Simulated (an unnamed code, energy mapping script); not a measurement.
## LiCoSe2 in the alpha-NaFeO2 structure: J from the energies of magnetic orders

Aim: the exchange couplings of LiCoSe2 in the alpha-NaFeO2 structure from the energies of a few collinear orders, and the ordering temperature that they give.

Program: the unnamed code. Level of theory: PBE with U = 0.88 eV on Co d, ortho-atomic projectors; plane waves, U on orthogonalised atomic orbitals unless named otherwise, collinear spin, no spin–orbit coupling. Results are calculated unless marked as measured.

## Step 1: The starting structure

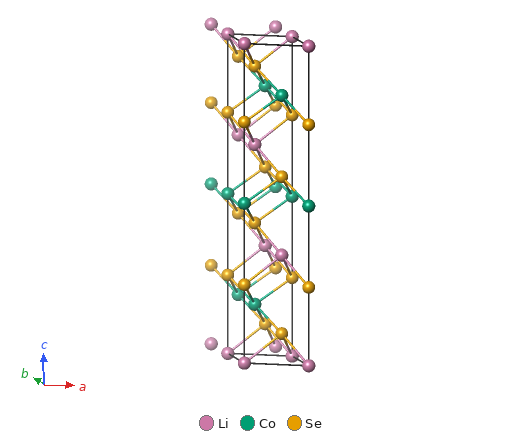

Start, viewed slightly off an axis; lithium pink, cobalt teal, selenium orange. 1×2×1 cells are drawn. This picture shows the conventional cell, with its axes. Bonds to atoms that aren't drawn are left out. Some periodic images of atoms are drawn too.

This cell was built for the study (alpha-NaFeO2 prototype, lattice guessed from radii), not taken from an experiment; the compound need not form in this structure.

The cell was relaxed beforehand in the unnamed code under PBEsol with U = 3.5 eV on Co d, ortho-atomic projectors, D3(BJ) dispersion, from parallel moments.

A Hubbard U penalises fractional filling of the shell. It raises the cost of virtual hops to the neighbours, so couplings that rest on such hops usually weaken.

## Step 2: Which atoms carry moments

One run in the crystal's own cell, under PBE with U = 2.8 eV on Co d, ortho-atomic projectors, shows which elements keep a moment. Transition or f elements with 0.3 μB or more enter the spin model; moments induced on other atoms do not.

Contents of input.yaml:

```yaml
crystal:
  lattice:
    - [1.844920076, 1.065165103, 5.94475549]
    - [-1.844920076, 1.065165103, 5.94475549]
    - [0.0, -2.130330205, 5.94475549]
  atoms:
    - { symbol: Li, position: [0.0, 0.0, 0.0] }
    - { symbol: Co, position: [0.5, 0.5, 0.5], spin: 3.0 }
    - { symbol: Se, position: [0.24545844, 0.24545844, 0.24545844] }
    - { symbol: Se, position: [0.75454156, 0.75454156, 0.75454156] }
magnetization:
  spin_polarized: true
kpoints:
  mp_grid: { grid: [8, 8, 8] }
hamiltonian:
  xc: pbe
  hubbard:
    sites: [{ species: Co, l: d, u_eff: 2.8 }]
    projectors: ortho-atomic
scf:
  occupations: { method: fermi_dirac, width: 0.05 }
output:
  eigenvalues: true
```

On the command line:

```
dft run input.yaml --threads 4 --pin off --max-ram 8192MiB --backend cpu --events-out ev --progress --plain --runs-dir out
```

Numbers of over 12 decimals in the logs are rounded to 6 here.

The log of the run:

```text
basis.fft_grid_basis auto: the FFT boxes are laid along the combinations [[1, 0, -1], [0, 1, -1], [0, 0, 1]] of the cell's own vectors, 3.690, 3.690 and 6.315 Å long. The dense box has 25×25×45 points. Along the cell's own vectors, as sized, it would have 45×45×45, 3.24 times as many. Of the 12 symmetry operations that the crystal satisfies within crystal.symmetry.tolerance (time reversal apart; of a slab, those that [...]
Engine: dft, aarch64-unknown-linux-gnu
Pseudopotentials: kind: paw
Pseudopotential: Li, paw, valence charge 3, recommended cutoff 420 eV (normal), Li.paw
Pseudopotential: Co, paw, valence charge 17, recommended cutoff 420 eV (normal), Co.paw
Pseudopotential: Se, paw, valence charge 16, recommended cutoff 420 eV (normal), Se.paw
Functional definition: PBE
  parameter kappa = 0.804
  parameter beta = 0.066725
  exchange = pbe_x(kappa = kappa, mu = beta*pi^2/3)
  correlation = pbe_c(beta = beta)
Crystal: 4 atoms, lattice volume = 70.094 Å³
Basis set: ecut = 420 eV, 1375 PW (Γ), FFT grids on a1−a3, a2−a3, a3
Bands: 33, of which v1, the nominal top of the filled ones, is band 26 counted from 1 (25 counted from 0)
Symmetry: 12 space group operations
Space group: R-3m (ITA 166), of the structure as read, at distance tolerance 4.1e-5 Å
Magnetic group: BNS 166.97 (UNI 1327), of the structure as read, at distance tolerance 4.1e-5 Å
k-points: 65 of 512
Non-local potential: Li, projectors of the file, l = 0: 3, l = 1: 2, l = 2: 1
Non-local potential: Co, projectors of the file, l = 0: 3, l = 1: 2, l = 2: 3, l = 3: 1
Non-local potential: Se, projectors of the file, l = 0: 2, l = 1: 2, l = 2: 3, l = 3: 1
PAW form: soft (Blöchl's): semilocal exchange-correlation on the pseudo side does not see the compensation charge
PAW one-centre angular grid: Li, 110 points (default); XC on 64 Gauss nodes
PAW one-centre angular grid: Co, 590 points (default); XC on 64 Gauss nodes
PAW one-centre angular grid: Se, 590 points (default); XC on 64 Gauss nodes
Initial density: superposition of atomic densities (chi_scale 0.1, normalization cell, long waves kept (reshape's long-wave potential 0.02 eV rms))
Starting moments: Σ|m| = 3 μB on 1 of 4 sites
Initial wavefunctions: pseudopotential atomic-orbital guess
Functional: x = pbe(κ = 0.804, μ = 0.219515), c = pbe(β = 0.066725)
SCF iter   1: F=—  HF=-16275.058793 eV  |F-HF|=—  |Δ(HF+E_count)|=         —  Δρ=3.02e-1 (↑4.94e-2 ↓3.02e-1)  dr2=7.30e1  dr2_m=1.13e1  M=0.538 μB ∫|m|=0.588 μB  β_m=0.30  ethr=3.10e-3  ⟨swp⟩=5.7  Hψ=15891  notcnv=0
preconditioner: auto → Kerker (q_TF=auto, 2.596 Å⁻¹)  [metal: Δε(μ)=0.008 eV  Ē_g=10.558 eV  σ=0.050 eV  W_gap=0.04  n_scr=22 (ndim 8)  ℏωp=20.8 eV  f_vac=0.000  D(μ)=2.07/eV (n_scr^D=16)]
[...]
SCF 2 converged in 8 iterations: F = -16269.481526 eV  dr2 = 1.40e-8
[...]
spin=Collinear: Kerker preconditioning applied to the charge; magnetization (m = ρ↑ − ρ↓) channel mixes plain (no charge-response kernel on spin).
[...]
SCF 3 converged in 2 iterations: F = -16269.481526 eV  dr2 = 3.71e-9
Symmetry: 4 space group operations
k-points: 150 of 512
[...]
eigensolver tolerance schedule calibrated: the retry pair's looser diagonalisation under-reported the residual by θ = 0.64 (0.11/decade); ethr = c·dr2/N_el runs at the constant in force after the calibration composes with the one it found (an armed cap, an earlier calibration), c = 8.5e-2
spin=Collinear: Kerker preconditioning applied to the charge; magnetization (m = ρ↑ − ρ↓) channel mixes plain (no charge-response kernel on spin).
[...]
an SCF along what the orbitals of the run's state read of its open shells (or to have them read: on a GPU, or by another smearing), with 8 of the crystal's symmetry operations given up (150 k-points in place of 65), reached no lower state that the run goes on to. This is no proof of a minimum
SCF converged after 2 iterations
Magnetization: 2.0342 μB (27.0171 up, 24.9829 down)
Absolute magnetization: 2.5475 μB (∫|ρ↑−ρ↓|, with the PAW one-centre terms)
Spin contamination: 0.3171 ħ² per cell (⟨S²⟩ above its minimum at these occupations)
Per-site moments (μB) at R_I (Å): [(0.023557, 1.090934), (2.184887, 1.052714), (-0.090416, 1.052714), (-0.090416, 1.052714)]
Free energy (F): -16269.481526 eV
Harris-Foulkes:  -16269.481526 eV  (|F-HF|=3.02e-9)
Internal energy: -16269.464629 eV  (E = F + TS)
E sigma→0 (E₀):  -16269.473078 eV
Entropy (-TS):   -0.016896 eV (-4.224 meV/atom)
Fermi energy:    9.051284 eV
--- Per-component energies (eV) ---
  E_band       = -1207.215616
  E_kinetic    = 706.038551
  E_local      = -9042.528806  (includes V_loc(G=0)·N_el)
  E_nonlocal   = -762.852707
  E_hartree    = 4190.069280
  E_xc         = -376.087898
  E_vxc        = -412.604612  (∫ρ·V_xc dr)
  E_hubbard    = 0.910870  (on-site DFT+U / exact-exchange correction)
  E_vhub       = -8.740424  (the Hubbard potential's part of the band-sum identity)
  E_paw        = -5361.499474  (= ΣΔE_a)
  E_vpaw       = -66.663003  (= ΣTr[D̂ρ^β])
  E_aug_tail   = -0.001176  (compensation charges beyond the density's cutoff)
  E_ewald      = -5623.513269
  E_smearing   = -0.016896  (= −TS)
  E_closure    = 0.000000  (closes the sum)
  Σ components = -16269.481526   (vs F -16269.481526, Δ=0.00e0)
--- Band table (eV; the first three rows and the last of 130) ---
  k-point 0 ↑: bands = [... 22 lower, 5.5122, 9.1206, 9.1206, 9.2760, 9.7177, 9.7177, 13.3503, 13.3682, ... 3 higher]
  k-point 1 ↑: bands = [... 22 lower, 5.5074, 8.1887, 8.7440, 8.9157, 9.3112, 9.5157, 14.0082, 14.2621, ... 3 higher]
  k-point 2 ↑: bands = [... 22 lower, 5.5401, 6.7421, 7.4110, 8.3526, 9.1609, 9.2167, 13.7174, 15.4175, ... 3 higher]
  k-point 64 ↓: bands = [... 22 lower, 7.1223, 8.8303, 8.8303, 10.2713, 11.3091, 11.3091, 14.3520, 14.5148, ... 3 higher]
Occupation matrices written to <dir>
```

Run time: 63 s. Hardware: 4 threads of Arm Neoverse V2, shared host; peak memory 1.9 GiB.

In the SCF lines HF is the Harris–Foulkes energy and dr2 the Hartree energy of the density residual, in eV; the loop may stop once dr2 is under the threshold and the program's other checks hold. Hψ counts applications of the Hamiltonian.

Spin moment in the sphere by atom:

```
atom  spin moment in the sphere (μB)
 Li1                            0.02
 Co2                            2.18
 Se3                           -0.09
 Se4                           -0.09
```

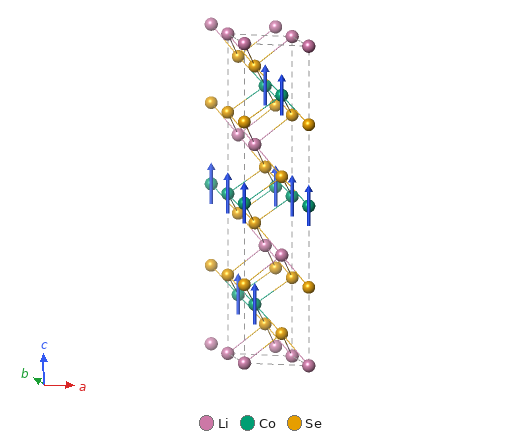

Spin moment in the sphere as arrows, the longest 2.18 μB. Up and down stand for the sign. Arrows give size and sign along the axis of quantisation, drawn up and down the page. Bonds to atoms that aren't drawn are left out. 1×2×1 conventional cells are drawn. Some periodic images of atoms are drawn too.

The run ends ferromagnetic; Co carries the moments.

## Step 3: A run to fix the orbital filling

A corrected shell can settle in several orbital fillings. One parallel run, with an occupation width a fifth wider than the orders use, therefore is to supply the occupation matrices. All orders start from them.

input.yaml, the sections that differ from step 2:

```yaml
kpoints:
  mp_grid: { grid: [10, 10, 10] }
hamiltonian:
  xc: pbe
  hubbard:
    sites: [{ species: Co, l: d, u_eff: 0.88 }]
    projectors: ortho-atomic
scf:
  occupations: { method: fermi_dirac, width: 0.06 }
# crystal, magnetization, output: as in step 2
```

The log of the run:

```text
[...]
Crystal: 4 atoms, lattice volume = 70.094 Å³
Basis set: ecut = 420 eV, 1375 PW (Γ), FFT grids on a1−a3, a2−a3, a3
Bands: 33, of which v1, the nominal top of the filled ones, is band 26 counted from 1 (25 counted from 0)
Symmetry: 12 space group operations
[...]
k-points: 116 of 1000
[...]
Starting moments: Σ|m| = 3 μB on 1 of 4 sites
[...]
SCF iter   1: F=—  HF=-16276.777926 eV  |F-HF|=—  |Δ(HF+E_count)|=         —  Δρ=3.06e-1 (↑4.83e-2 ↓3.06e-1)  dr2=7.39e1  dr2_m=1.18e1  M=0.484 μB ∫|m|=0.534 μB  β_m=0.30  ethr=3.10e-3  ⟨swp⟩=5.6  Hψ=28143  notcnv=0
[...]
SCF iter  30: F=-16270.392718 eV  HF=-16270.392718 eV  |F-HF|=4.41e-9  |Δ(HF+E_count)|=   1.59e-9  Δρ=1.70e-6 (↑1.30e-6 ↓1.70e-6)  dr2=5.66e-9  dr2_m=3.62e-11  M=0.000 μB ∫|m|=0.000 μB  ethr=1.49e-10  ⟨swp⟩=1.0  Hψ=16044  notcnv=0
SCF 1 converged in 30 iterations: F = -16270.392718 eV  dr2 = 5.66e-9
[...]
Symmetry: 1 space group operations
k-points: 504 of 1000 (time reversal used)
[...]
an SCF from ferromagnetic starting moments (0.00, 3.00, 0.00, 0.00 Bohr magnetons, atom by atom) was given up at its iteration 15, 0.07 meV above the state that the run had reached, since its moments had collapsed: that state stands; the SCF set out from the atoms and, under a Hubbard term, can stand on another filling of the shells than the run's state, so that by this SCF it is not known whether that order lies lower
Symmetry: 6 space group operations
k-points: 172 of 1000
[...]
spin=Collinear: Resta preconditioning applied to the charge; magnetization (m = ρ↑ − ρ↓) channel mixes plain (no charge-response kernel on spin).
[...]
WARN: the starting moments were not kept: the SCF closed with an absolute magnetisation of 4.2e-5 μB, where they sum to 3 μB in size (1 site). That is at most 0.1 of that sum. Measured as dr2_m measures the in/out step, that magnetisation stands 1.1e-9 eV from none, at or under the dr2_threshold of 1.0e-7 eV: it is no larger than a step whose dr2_m would equal this threshold. The system may hold no moment; this SCF s [...]
SCF converged after 30 iterations
Magnetization: 0.0000 μB (26.0000 up, 26.0000 down)
Absolute magnetization: 0.0000 μB (∫|ρ↑−ρ↓|, with the PAW one-centre terms)
[...]
Per-site moments (μB) at R_I (Å): [(-6.073975848190261e-7, 1.090934), (2.087929532281502e-5, 1.052714), (-6.24229821761897e-6, 1.052714), (-6.242298217839916e-6, 1.052714)]
Free energy (F): -16270.392718 eV
[...]
Internal energy: -16270.387383 eV  (E = F + TS)
E sigma→0 (E₀):  -16270.390051 eV
Entropy (-TS):   -0.005335 eV (-1.334 meV/atom)
Fermi energy:    9.190104 eV
[...]
--- Band table (eV; the first three rows and the last of 232) ---
  k-point 0 ↑: bands = [... 22 lower, 8.0745, 8.9933, 8.9933, 9.1318, 10.5194, 10.5194, 13.4665, 13.5175, ... 3 higher]
  k-point 1 ↑: bands = [... 22 lower, 8.0034, 8.6665, 8.9878, 9.0568, 10.0715, 10.3796, 14.0173, 14.0975, ... 3 higher]
  k-point 2 ↑: bands = [... 22 lower, 7.9074, 8.2356, 8.6137, 8.8770, 9.9123, 10.1301, 14.1200, 15.1621, ... 3 higher]
  k-point 115 ↓: bands = [... 22 lower, 7.8462, 8.2841, 8.8018, 8.8018, 10.6001, 10.6001, 14.3337, 14.3800, ... 3 higher]
Occupation matrices written to <dir>
```

Wall time 2.1 min (4 threads); peak memory 2.3 GiB.

Read from the output:

```
final state                       : non-magnetic
electrons in the corrected shells : 7.837 e
largest moment                    : 0 μB
```

## Step 4: Parallel start in cell A (8 atoms)

Each cell gets its own parallel run on the same mesh, so that most of the mesh error cancels in the differences.

Contents of input.yaml:

```yaml
crystal:
  lattice:
    - [3.689840152, 0.0, 0.0]
    - [-1.844920076, 1.065165103, 5.94475549]
    - [0.0, -6.390990616, 0.0]
  atoms:
    - { symbol: Li, position: [0.5, 0.0, 0.5] }
    - { symbol: Li, position: [0.0, 0.0, 0.0] }
    - { symbol: Co, position: [0.25, 0.5, 0.75], spin: 3.0 }
    - { symbol: Co, position: [0.75, 0.5, 0.25], spin: 3.0 }
    - { symbol: Se, position: [0.86818766, 0.73637532, 0.62272922] }
    - { symbol: Se, position: [0.36818766, 0.73637532, 0.12272922] }
    - { symbol: Se, position: [0.63181234, 0.26362468, 0.87727078] }
    - { symbol: Se, position: [0.13181234, 0.26362468, 0.37727078] }
magnetization:
  spin_polarized: true
kpoints:
  mp_grid: { grid: [9, 9, 5] }
hamiltonian:
  xc: pbe
  hubbard:
    sites:
      - { species: Co, l: d, u_eff: 0.88 }
      - { site: 2, l: d, u_eff: 0.88, starting_ns: [{ spin: up, occupation_matrix: co2_major }, { spin: down, occupation_matrix: co2_minor }] }
      - { site: 3, l: d, u_eff: 0.88, starting_ns: [{ spin: up, occupation_matrix: co2_major }, { spin: down, occupation_matrix: co2_minor }] }
    projectors: ortho-atomic
    occupation_matrices:
      co2_major:
        matrix:
          - [0.973, 0.0, 0.0, 0.0, 0.0]
          - [0.0, 0.649, 0.0, 0.0, 0.221]
          - [0.0, 0.0, 0.649, 0.221, 0.0]
          - [0.0, 0.0, 0.221, 0.823, 0.0]
          - [0.0, 0.221, 0.0, 0.0, 0.823]
      co2_minor:
        matrix:
          - [0.973, 0.0, 0.0, 0.0, 0.0]
          - [0.0, 0.649, 0.0, 0.0, 0.221]
          - [0.0, 0.0, 0.649, 0.221, 0.0]
          - [0.0, 0.0, 0.221, 0.823, 0.0]
          - [0.0, 0.221, 0.0, 0.0, 0.823]
scf:
  occupations: { method: fermi_dirac, width: 0.05 }
output:
  eigenvalues: true
  write_density: true
  write_potential: true
  elf: true
  volumetric_format: npy
```

The log of the run:

```text
[...]
Crystal: 8 atoms, lattice volume = 140.188 Å³
Basis set: ecut = 420 eV, 2755 PW (Γ)
Bands: 66, of which v1, the nominal top of the filled ones, is band 52 counted from 1 (51 counted from 0)
Symmetry: 8 space group operations
[...]
k-points: 115 of 405
[...]
Starting moments: Σ|m| = 6 μB on 2 of 8 sites
[...]
SCF iter   1: F=—  HF=-32554.229278 eV  |F-HF|=—  |Δ(HF+E_count)|=         —  Δρ=3.08e-1 (↑4.77e-2 ↓3.08e-1)  dr2=1.49e2  dr2_m=2.41e1  M=0.868 μB ∫|m|=0.975 μB  β_m=0.30  ethr=3.10e-3  ⟨swp⟩=5.8  Hψ=51402  notcnv=0  defer=85
[...]
SCF iter  35: F=-32540.783851 eV  HF=-32540.783851 eV  |F-HF|=1.49e-10  |Δ(HF+E_count)|=  7.93e-10  Δρ=3.32e-7 (↑3.32e-7 ↓2.58e-7)  dr2=2.38e-11  dr2_m=8.95e-11  M=0.000 μB ∫|m|=0.000 μB  ethr=1.65e-12  ⟨swp⟩=1.1  Hψ=34422  notcnv=0
[...]
SCF 1 converged in 35 iterations: F = -32540.783851 eV  dr2 = 2.38e-11
[...]
SCF converged after 35 iterations
Magnetization: 0.0000 μB (52.0000 up, 52.0000 down)
Absolute magnetization: 0.0002 μB (∫|ρ↑−ρ↓|, with the PAW one-centre terms)
[...]
Per-site moments (μB) at R_I (Å): [(-1.0134002570284232e-7, 1.090934), (-1.0134002572608865e-7, 1.090934), (3.711468701175787e-6, 1.052714), (3.711468701178726e-6, 1.052714), (-1.0863372745690856e-6, 1.052714), (-1.0863372744439463e-6, 1.052714), (-1.0863372746488471e-6, 1.052714), (-1.0863372745274885e-6, 1.052714)]
Free energy (F): -32540.783851 eV
[...]
Internal energy: -32540.778505 eV  (E = F + TS)
E sigma→0 (E₀):  -32540.781178 eV
Entropy (-TS):   -0.005346 eV (-0.668 meV/atom)
Fermi energy:    9.186479 eV
[...]
--- Specified on-site occupations, and those of the state reported ---
  electrons in the specified blocks: 15.6680 specified, 15.6725 found
  site 2 (l=d) ↓: largest change of an orbital's occupation 0.0011; electrons 3.9170 specified, 3.9181 found; spectral distance 0.0015
[...]
site 2 (l=d) ↑: largest change of an orbital's occupation 0.0010; electrons 3.9170 specified, 3.9181 found; spectral distance 0.0015
[...]
--- Band table (eV; the first three rows and the last of 230) ---
  k-point 0 ↑: bands = [... 48 lower, 8.2292, 8.9940, 8.9940, 9.1327, 9.6725, 9.8926, 10.5187, 10.5188, ... 10 higher]
  k-point 1 ↑: bands = [... 48 lower, 8.3420, 8.6663, 8.9881, 9.0575, 9.7606, 9.9099, 10.0708, 10.3788, ... 10 higher]
  k-point 2 ↑: bands = [... 48 lower, 8.4776, 8.5999, 8.6127, 8.8767, 9.9054, 9.9117, 9.9739, 10.1293, ... 10 higher]
  k-point 114 ↓: bands = [... 48 lower, 8.1566, 8.1815, 8.2468, 8.2499, 9.8956, 10.0788, 10.2712, 10.3501, ... 10 higher]
Occupation matrices written to <dir>
```

Elapsed: 91 s, on 4 threads; peak memory 1.8 GiB; 5.8 min of CPU time.

No atom keeps a moment above 0.05 μB.

The run ends non-magnetic, not as typed: a moment turned or collapsed in the SCF or in the program's search for a lower state.

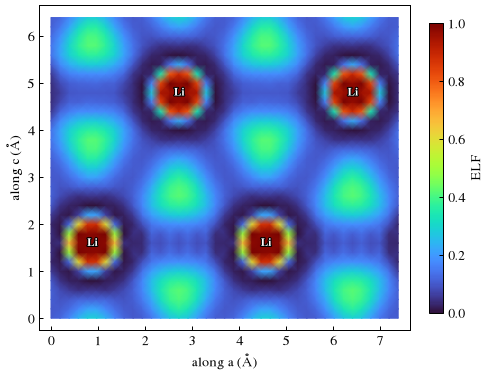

ELF in the ac plane at fractional y = 0.000, with atoms of Li within 0.2 Å of it. It is the smooth field of the valence electrons, not physical close to the nuclei. The map starts off the cell's origin, so that atoms lie inside it.

(Part 1 of 2 ends here.)

[Logs and program files are shortened in this print: banners, set-up blocks, solver, clock and traceback lines can be left out without a mark of their own.]

[Logs are printed without paths, hosts, clocks, repeated set-up lines and the standing remarks that a program may print on its own settings, such as how far it seeks lower states.]

[Hosts, paths, dates, database ids (printed as entryN), source tags and the programs' standing remarks are cut or masked in the printed files.]

[Where a cell is said to come from a database of computed structures, the database is the Materials Project.]
